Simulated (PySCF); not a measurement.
**C4H9FO2Si2: density, localisation and related maps**

Input file:

```
{"job": {"kind": "nmr", "xc": "PBE0", "basis": "pcSseg-1"}, "charge": 0, "multiplicity": 1}
C      2.849198    -0.490147    -0.845156
C      2.088293     0.266665    -0.076990
C      0.815149    -0.179794     0.561960
C     -0.367506     0.678596     0.097465
O     -1.526467     0.324912     0.856860
Si    -2.724246    -0.436721     0.096672
F     -4.082952     0.370510     0.316009
O     -2.280658    -0.305167    -1.470921
Si    -0.847525     0.419000    -1.757905
H      3.763873    -0.125005    -1.279675
H      2.593606    -1.514050    -1.061851
H      2.370840     1.290882     0.129323
H      0.612281    -1.226748     0.327038
H      0.898935    -0.086457     1.649444
H     -0.157516     1.725015     0.345920
H     -2.914636    -1.820978     0.435374
H     -1.089896     1.680568    -2.441826
H     -0.009534    -0.564761    -2.422918
```

Run with:

```sh
OMP_NUM_THREADS=1 python probes_run.py task.json out
```

Geometry: GFN2-xTB.

Theory: PySCF 2.14.0, PBE0/pcSseg-1, SCF density, gas phase, non-relativistic.

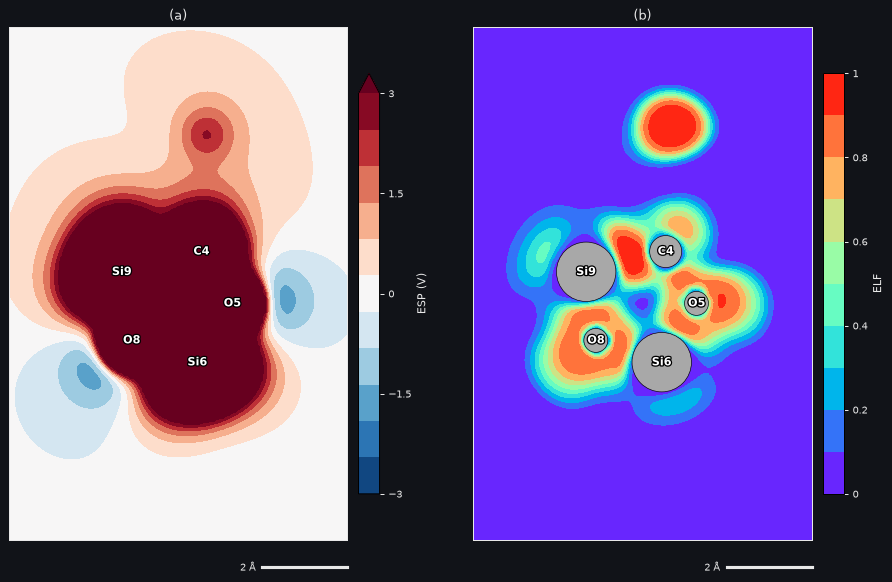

Figure 1. (a) molecular electrostatic potential; (b) ELF on the plane of atoms Si6, O8 and Si9. Grey discs cover the atomic cores in the ELF map.

Question: Describe what can be read from this map.

Answer: The plane passes through C, O and Si nuclei. C–O (1.43 Å): the ELF peaks at about 0.85 between the atoms (a polar covalent bond). Si–O (1.61 Å): the ELF peaks at about 0.85 between the atoms; a short, strongly polar bond. C–Si (1.93 Å): the ELF peaks at about 1 between the atoms, as expected for localised, covalent bonding. The ELF also peaks beside O8 and O5, away from the bonds: lone-pair regions. In this plane, outside the dense part of the molecule, the potential is most negative (−1.6 V) near O8.

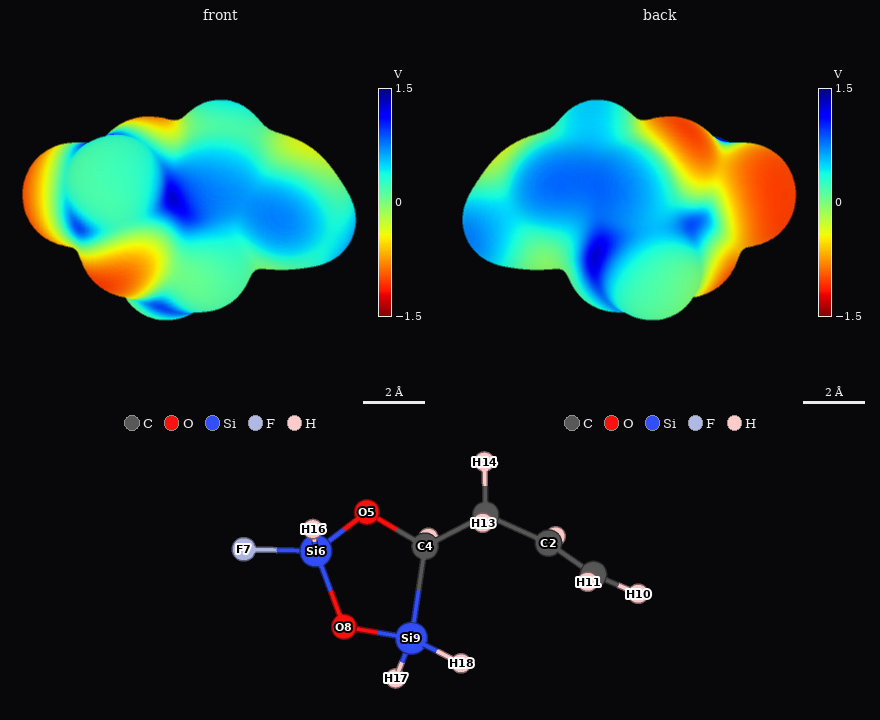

Figure 2. The molecular electrostatic potential painted on the density surface at 0.001 e/bohr³, seen from the front and from behind; red is negative and blue positive. The bare structure is drawn below in the same view.

Question: Which sites attract a positive test charge, and which a negative one?

Answer: A positive charge is drawn to the negative regions and a negative charge to the positive ones. The most negative region (about −1.0 V, or −23 kcal/mol for a unit charge) lies over O5, F7 and O8, the most positive (about +1.2 V, or +28 kcal/mol for a unit charge) over Si6 and Si9.

Question: What dipole moment does the calculation give?

Answer: Its dipole moment is 2.88 D.

Run time: the PBE0/pcSseg-1 NMR shielding run behind this (18 atoms in its input) took 98 s on one thread of Arm Neoverse N1, with a peak memory of 0.88 GiB. The host was shared, so the time is rough.
